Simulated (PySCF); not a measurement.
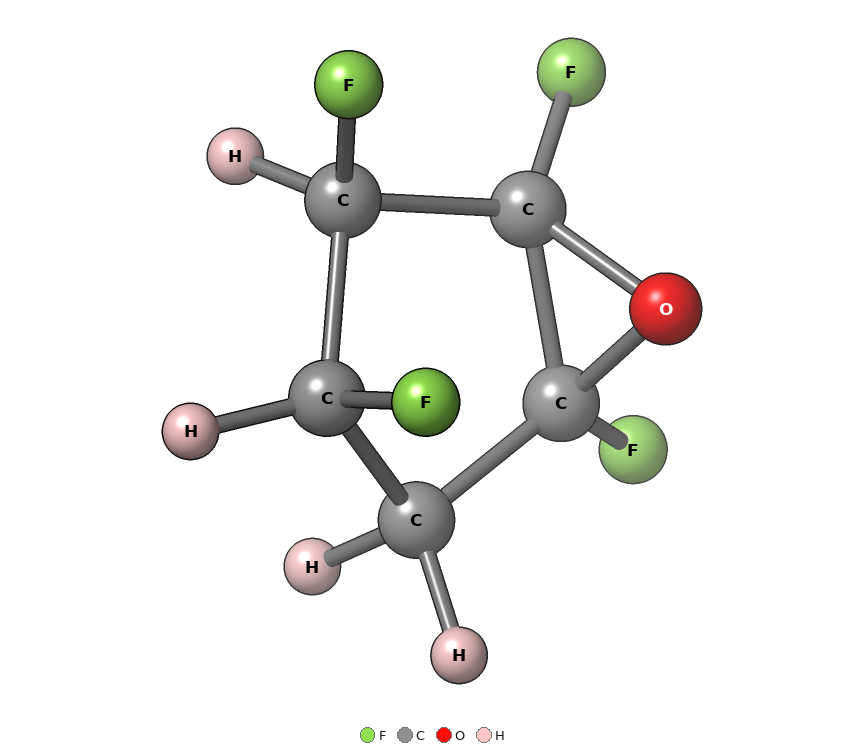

Orthographic view. Distant atoms are faded towards the background colour. Geometry: a frame of a GFN2-xTB molecular-dynamics simulation, not a minimum.

Q: Give the standard InChI.

A: InChI=1S/C5H4F4O/c6-2-1-4(8)5(9,10-4)3(2)7/h2-3H,1H2/t2-,3-,4+,5-/m1/s1

The PBE0/pcSseg-1 NMR shielding run behind this (14 atoms in its input) needed 80 s of wall time on one thread (processor not recorded).
